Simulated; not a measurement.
# Al3NiPd2: a trial structure relaxed

Where does this trial cell of Al3NiPd2 go when cell and atoms are let free?

Method: DFT PBE, scalar-relativistic, plane waves, PAW.

## 1. The starting structure

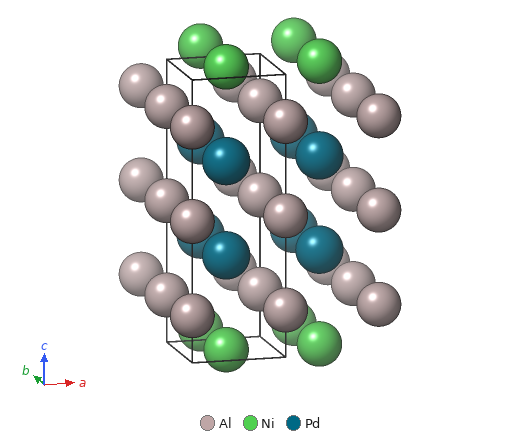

The starting structure, seen slightly off an axis (aluminium light grey, nickel green, palladium blue). 2×2×1 cells are drawn. Atoms on the faces are drawn again on the opposite ones.

Coordinates:

```
Al Ni Pd
1.0
     3.06761    0.00000    0.00000
     0.00000    3.06761    0.00000
     0.00000    0.00000    9.20282
Al Ni Pd
3 1 2
Direct
  0.00000 0.00000 0.83333
  0.00000 0.00000 0.16667
  0.00000 0.00000 0.50000
  0.50000 0.50000 0.00000
  0.50000 0.50000 0.33333
  0.50000 0.50000 0.66667
```

The start is an ordering of an alloy on its end members' structure types: elements ordered on the sites of the AlNi type, Ni/Pd on Ni (P4/mmm, No. 123).

## 2. Probe: one point on a coarse mesh

The input, input.yaml:

```yaml
crystal:
  lattice:
    - [3.06760768, 0.0, 0.0]
    - [0.0, 3.06760768, 0.0]
    - [0.0, 0.0, 9.20282305]
  atoms:
    - { symbol: Al, position: [0.0, 0.0, 0.83333333] }
    - { symbol: Al, position: [0.0, 0.0, 0.16666667] }
    - { symbol: Al, position: [0.0, 0.0, 0.5] }
    - { symbol: Ni, position: [0.5, 0.5, 0.0], spin: 2.0 }
    - { symbol: Pd, position: [0.5, 0.5, 0.33333333] }
    - { symbol: Pd, position: [0.5, 0.5, 0.66666667] }
basis:
  ecutwfc: 420
kpoints:
  mp_grid: { grid: [6, 6, 2] }
hamiltonian:
  xc: pbe
scf:
  occupations: { method: gaussian, width: 0.1 }
  lower_state_search: "off"
output:
  forces: true
  stress: true
  eigenvalues: true
  populations: true
magnetization:
  spin_polarized: true
```

Launch:

```bash
> dft run input.yaml --threads 1 --pin off --max-ram 2560MiB --backend cpu --events-out ev --progress --plain --runs-dir out
```

Output (excerpt; [...] marks lines left out):

```text
Warning: RAYON_NUM_THREADS=1 ignored (pool sized by the plan → 1); use --threads N
[...]
Pseudopotentials: kind: paw
Pseudopotential: Al, paw, valence charge 3, recommended cutoff 420 eV (normal), Al.paw
Pseudopotential: Ni, paw, valence charge 18, recommended cutoff 420 eV (normal), Ni.paw
Pseudopotential: Pd, paw, valence charge 18, recommended cutoff 420 eV (normal), Pd.paw
Functional definition: PBE
[...]
Crystal: 6 atoms, lattice volume = 86.601 Å³
Basis set: ecut = 420 eV, 1695 PW (Γ), exchange–correlation on 48×48×128 points (8 copies of the dense FFT grid, shifted against one another)
Bands: 39, of which v1, the nominal top of the filled ones, is band 32 counted from 1 (31 counted from 0)
Symmetry: 16 space group operations
Space group: P4/mmm (ITA 123), of the structure as read, at distance tolerance 4.4e-5 Å
[...]
WARN: the starting moments were not kept: the SCF closed with an absolute magnetisation of 3.0e-5 μB, where they sum to 2 μB in size (1 site). That is at most 0.1 of that sum. Measured as dr2_m measures the in/out step, that magnetisation stands 6.8e-10 eV from none, at or under the [...]
--- Forces (eV/Å), atoms counted from 1 ---
  atom   1  Al     0.00000000     0.00000000     0.97537539
  atom   2  Al     0.00000000     0.00000000    -0.97537539
  atom   3  Al     0.00000000     0.00000000     0.00000000
  atom   4  Ni     0.00000000    -0.00000000     0.00000000
  atom   5  Pd     0.00000000     0.00000000    -0.07933935
  atom   6  Pd     0.00000000     0.00000000     0.07933935
[...]
--- Stress (GPa, compression-positive) ---
       -5.437675       0.000000       0.000000
        0.000000      -5.437675       0.000000
        0.000000       0.000000      -6.043284
  P = ⅓ Tr σ = -5.6395 GPa (-56.395 kbar)
--- Band table (eV; the first three rows and the last of 40) ---
[...]
--- Löwdin populations: 6 sites ---
  site symbol       q [e]    m [muB]
     0     Al      3.4073     0.0000
     1     Al      3.4073     0.0000
     2     Al      3.4698     0.0000
     3     Ni     17.4977     0.0000
     4     Pd     17.3604     0.0000
     5     Pd     17.3604     0.0000
  spilling = 0.007889 (of n_electrons = 63.000000)
```

It took 14 s on 1 thread of Intel Xeon Platinum 8259CL at 2.50GHz (Skylake/Cascade Lake), shared host; peak memory 0.47 GiB.

Per atom:

```csv
atom,Löwdin electrons
Al1,3.41
Al2,3.41
Al3,3.47
Ni4,17.50
Pd5,17.36
Pd6,17.36
```

The Löwdin counts miss 0.50 of the 63 electrons, which the atomic orbitals do not span, so they are no charges.

From the probe: pressure -5.6 GPa, largest force 0.98 eV/Å, gap on this mesh none (metal). A guess like this is first relaxed loosely on the coarse mesh.

[end of part 1 of 3]
